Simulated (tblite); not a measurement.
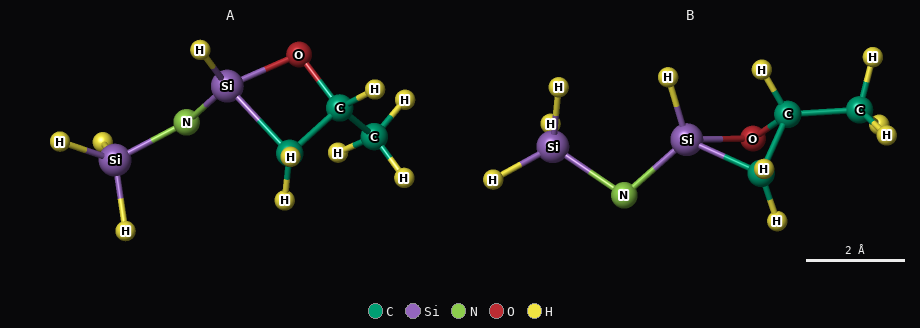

Two geometries of C3H10NOSi2 (multiplicity 2), drawn at one scale. One is the start of a relaxation, the other its converged end. A ball-and-stick model, seen at a tilt.

All numbers below come from GFN2-xTB geometry optimisation, gas phase (tblite 0.8.0). 

Q: Which of the two is the end point?

A: Structure A is the relaxed one. The atom that moves furthest after the best rigid fit is an H atom (2.27 Å). Largest moves by element: H 2.27 Å, O 2.10 Å, N 1.59 Å, Si 1.21 Å, C 0.94 Å. Near-neighbour distances that change, for instance: H–Si 2.136 → 3.119 Å, Si–Si 2.843 → 3.191 Å, C–Si 1.845 → 1.983 Å, N–Si 1.763 → 1.655 Å. Bond angles that change, for instance: Si–N–Si 106.0° → 143.7°, C–C–O 85.6° → 100.9°, C–O–Si 84.9° → 98.9°. Among other motions, torsion angles change about N–Si by about 60°, N–Si by about 55°, C–C by about 50°. After 129 geometry steps the energy has fallen by 264.2 kJ/mol.

The GFN2-xTB geometry optimisation behind this (17 atoms in its input) took 1.1 s of wall time on one thread of Arm Neoverse V1, with a peak memory of 0.18 GiB. The host was shared with other jobs.
